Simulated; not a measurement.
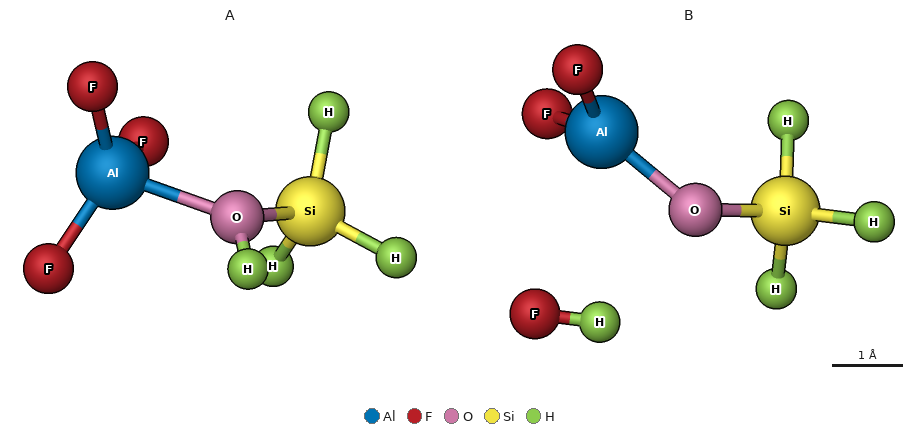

Two geometries of AlSiH$_{4}$OF$_{3}$, drawn at one scale. One is the start of a relaxation, the other its converged end. The picture is a ball-and-stick view, seen at a tilt.

Level of theory: RKS PBE-D4/6-31G* in the program. Settings: no spin polarisation; force threshold 0.03 eV/Å; at most 50 steps.

Question: Which geometry has the lower energy?

Answer: Structure A is the relaxed one. The run was meant to prepare an end point of a later path (reaction) calculation, from a guessed geometry; whether the relaxed structure still is that end point isn't judged here. The atom that moves furthest after the best rigid fit is an H atom (1.76 Å). Largest moves by element: H 1.76 Å, F 0.89 Å, Al 0.73 Å, O 0.34 Å, Si 0.23 Å. Some distances before and after: F–H 0.941 → 2.969 Å, H–O 2.205 → 0.978 Å, Al–F 2.869 → 1.670 Å, Al–O 1.757 → 1.931 Å. New bonds form, among them: Al–F (2.87 → 1.67 Å), H–O (2.20 → 0.98 Å). Bonds break, among them: F–H (0.94 → 2.97 Å). Bond angles that change, for instance: F–Al–O 119.1° → 89.4°, F–Al–O 119.1° → 107.8°, Al–O–Si 125.6° → 114.4°. Among other motions, groups turn about O–Si by about 50°. Over 31 accepted moves (34 points after the start) the energy falls by 1.531 eV. Largest force component: 0.95 eV/Å at the start, 0.019 eV/Å at the end. The line search rejected the trial steps at points 9, 27, 33 of the run, counted from 0. The forces were under the threshold at step 28 (counted from 0), but the run went on from there.

Limits of the set-up: the start holds two separate molecules, 2.2 Å apart at their closest, whose relative position is a soft coordinate.

The PBE-D4/6-31G* relaxation behind this (10 atoms in its input) took 81 s of wall time on 2 threads of Intel Xeon at 2.6 GHz (Ice Lake), with a peak memory of 0.17 GiB. Launch command: `dft run input.yaml --threads 2 --pin off --max-ram 3072MiB --backend cpu --events-out ev --progress --plain --runs-dir out`. The host was shared, so the time is rough. The program was a development build.
